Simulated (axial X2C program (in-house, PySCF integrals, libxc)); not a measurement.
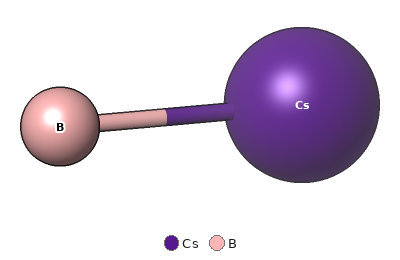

Fig. 1: The molecule at the reference distance of 2.885 Å.

## Relativistic diatomic calculation for CsB⁻

System: CsB⁻, single determinant with Ω = 3/2.
Method: r2SCAN0, two-component X2C with atomic mean-field Coulomb and Gaunt terms, Cs dyall-acv3z, B dyall-av3z (cores contracted) (axial X2C program (in-house, PySCF integrals, libxc)).

## Summary

| quantity | value |
| --- | --- |
| outcome | converged; a filled level lies above zero |
| bond length rₑ | 2.914 Å |
| ωₑ | 220.0 cm⁻¹ |
| energy at the minimum | −7807.64009 hartree |
| depth below the fragments | 1.14 eV |
| hardware | 1 thread of Arm Neoverse V1, 24 GiB of memory available, shared host |
| wall time | 21 s |
| peak memory | 0.86 GiB |

## Notes

The highest filled level (r2SCAN0, up to 0.40 eV) lies above zero. That is common for anions, where the functional's self-interaction leaves the outer electrons unbound; only the finite basis holds them, so such levels depend on it. Caveats: 5 of the 10 points asked for were kept.

## Input
```
{"zs": [55, 5], "q": -1, "bas": ["dyall-acv3z", "dyall-av3z"], "levels": ["PBE0", "HF", "r2SCAN0"], "cc": true, "r0": 3.17, "thr": -2.0, "nmax": 90, "npts": 10, "nst": 2, "ntry": 6}
```

The line is the task of a batch: nuclear charges, charge, bases, the levels to run, a first guess of the distance and further settings. This report covers r2SCAN0 with spin-orbit coupling. The log is that of the reference distance 2.885 Å.

The run was one of a batch that the task file lists, launched with:
```bash
python <driver script> task.json out
```

## Output
```
two-component X2C + atomic mean field  r2SCAN0
basis functions 209  fitting functions 1088  grid points 5087
iter        total energy     max residual
   1      -7807.637176344     1.23e-01
   2      -7807.639936407     2.66e-03
   3      -7807.640011816     5.73e-03
   4      -7807.640051578     1.23e-03
   5      -7807.640061069     6.18e-04
   6      -7807.640064852     6.28e-04
   7      -7807.640066106     1.75e-04
   8      -7807.640066560     1.01e-04
   9      -7807.640066850     1.61e-04
  10      -7807.640067047     9.86e-05
  11      -7807.640067185     3.15e-05
  12      -7807.640067285     5.81e-05
  13      -7807.640067379     6.26e-05
  14      -7807.640067531     5.23e-05
  15      -7807.640067706     5.54e-05
  16      -7807.640067905     5.07e-05
  17      -7807.640068260     6.03e-05
  18      -7807.640068343     3.29e-05
  19      -7807.640068431     2.77e-05
  20      -7807.640068449     1.89e-05
  21      -7807.640068454     4.48e-06
converged
one-electron -10775.23098749  Coulomb 3120.46668704  exact exchange -48.80263175  xc functional -149.57803496  nuclear repulsion 50.44150191  atomic mean-field constant -4.93660320
```

## The points of the curve

| R (Å) | E (hartree) | dipole (D; origin at the first atom, positive when the second is positive) | highest filled (eV) | lowest empty (eV) |
| --- | --- | --- | --- | --- |
| 2.712 | −7807.638441 | 1.52 | 0.40 | 0.54 |
| 2.798 | −7807.639598 | 0.56 | 0.38 | 0.52 |
| 2.885 | −7807.640068 | −0.35 | 0.36 | 0.49 |
| 2.986 | −7807.639929 | −1.35 | 0.33 | 0.45 |
| 3.087 | −7807.639244 | −2.29 | 0.30 | 0.41 |

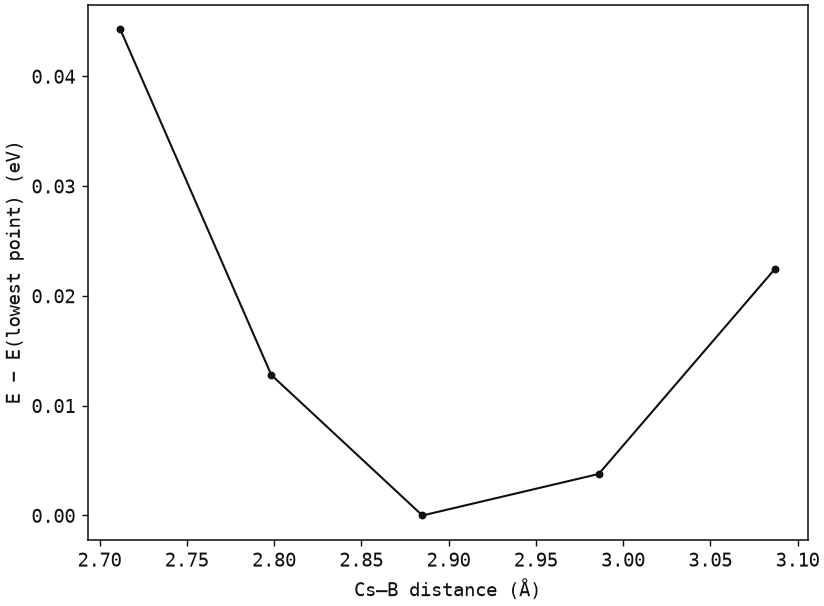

Fig. 2: Energy at 5 bond lengths, for one set of occupations held fixed; the line joins the points. A polynomial of degree 3 through 5 points gives rₑ = 2.914 Å, ωₑ = 220.0 cm⁻¹ and Bₑ = 0.1953 cm⁻¹. The minimum lies 1.14 eV below Cs + B⁻, each computed as one determinant at the same level.

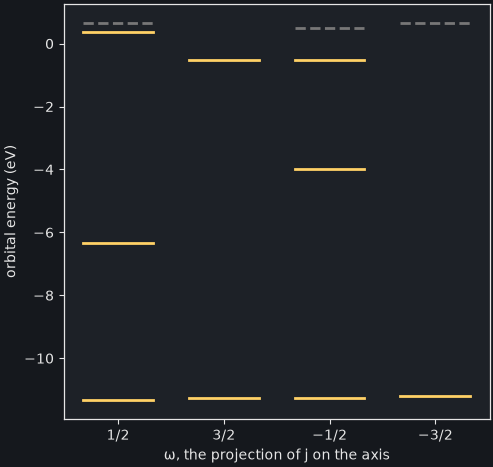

Fig. 3: Orbital energies near the frontier at 2.88 Å, filled (solid) and empty (dashed). The highest filled spinor (1/2; 61 % Cs s, 27 % Cs p) lies at 0.36 eV, the lowest empty one (−1/2; 79 % Cs p, 21 % Cs s) at 0.49 eV. A filled level above zero is held only by the finite basis .
